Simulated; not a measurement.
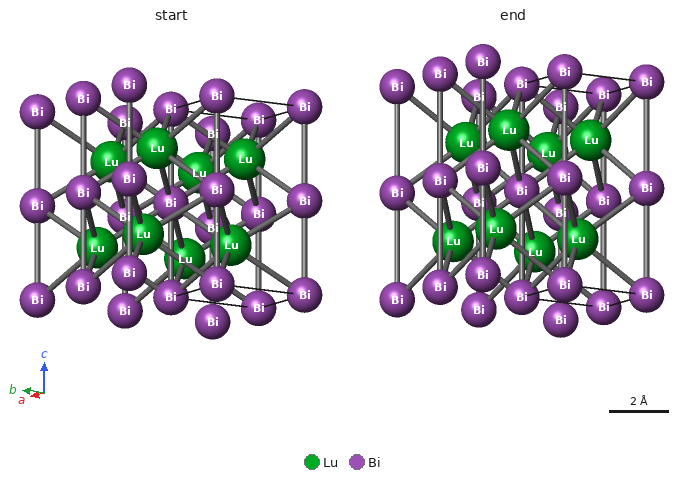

The structure of a crystal of LuBi (built on the antiNiAs type) before (left) and after (right) a relaxation, at one scale.

Style: ball-and-stick. Shown: the cell of the calculation, repeated 2 × 2 × 1 with one cell outlined, from a free direction.

These are results of DFT PBEsol, scalar-relativistic, plane waves, PAW, not measurements.

The input:
```yaml
crystal:
  lattice:
    - [4.6133566937, 0.0, 0.0]
    - [-2.3066783468, 3.9952840934, 0.0]
    - [0.0, 0.0, 6.4298897936]
  atoms:
    - { symbol: Lu, position: [0.3333333333, 0.6666666667, 0.25] }
    - { symbol: Lu, position: [0.6666666667, 0.3333333333, 0.75] }
    - { symbol: Bi, position: [0.0, 0.0, 0.0] }
    - { symbol: Bi, position: [0.0, 0.0, 0.5] }
basis:
  ecutwfc: 420
  ecutrho_ratio: 4
kpoints:
  mp_grid: { grid: [8, 8, 6] }
hamiltonian:
  xc: pbesol
scf:
  occupations: { method: gaussian, width: 0.05 }
output:
  forces: true
  stress: true
  eigenvalues: true
relax:
  f_tol: 0.01
  max_steps: 60
  cell: { stress_tol: 0.04 }
```

Command:
```bash
dft run input.yaml --threads 4 --pin off --max-ram 4096MiB --backend cpu --events-out ev --progress --plain --runs-dir out
```

What changed between the two?

The atoms keep their places relative to the cell (all moves are under 0.005 Å). The drawn cell changes as follows: a = b 4.613 → 4.307 Å (−6.6 %), c 6.430 → 7.280 Å (+13.2 %); the volume changes by −1.3 %. Among the contacts that change: Bi3–Bi4 3.215 → 3.640 Å, Lu1–Bi3 3.111 → 3.082 Å. Among the angles between lasting bonds that change: Bi3–Lu1–Bi4 62.2° → 72.4°, Bi3–Lu1–Bi3 95.7° → 88.7°, Bi3–Lu1–Bi4 129.3° → 132.4°. The space group stays P6_3/mmc (No. 194). After 6 accepted moves (8 points after the start) the energy has fallen by 66.3 meV per atom. All forces vanish by symmetry, so only the cell relaxes. Pressure: −1.00 GPa at the start and −0.01 GPa at the end. The SCF was repeated twice at an unchanged geometry on a basis and grid sized afresh for the cell, which shifted the energy by 0.6 meV per atom at most. The run took roughly 4 core-minutes on a shared host.
